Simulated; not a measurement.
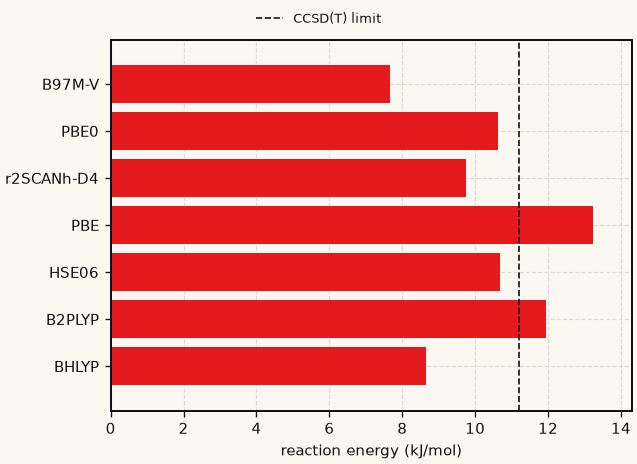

Electronic reaction energy of CH₆F₂N₂Si (N[Si](N)(F)CF) + CHF₃ (FC(F)F) → C₂H₂F₄ (FCC(F)(F)F) + SiN₂H₅F (N[SiH](N)F) (SMILES in brackets) at several levels (functionals in def2-TZVPP unless a basis is named), isolated molecules at PBE0-D4 triple-zeta geometries, minima by their frequencies, no zero-point or thermal terms. The line is frozen-core CCSD(T) at the basis limit (MP2 extrapolated from triple and quadruple zeta, plus CCSD(T) less MP2 in a smaller set). B2PLYP holds a correlation term that converges slowly with the basis, so part of the distance to the limit is basis error. No dispersion term is added to PBE0, PBE, HSE06, B2PLYP and BHLYP.

**Which level comes closest to the line (CCSD(T) limit), and which misses most?**

Closest HSE06 (10.7 kJ/mol), against 11.2 kJ/mol; farthest B97M-V (7.7 kJ/mol).

**What do zero-point energy and temperature add?**

Zero-point change −3.7 kJ/mol; at 298.15 K and 1 bar the CCSD(T) limit plus thermal terms gives an enthalpy of reaction of 6.0 and a free energy of 7.3 kJ/mol (harmonic PBE0-D4 modes, ideal gas).

Known limits of this run: one conformer of each flexible molecule.
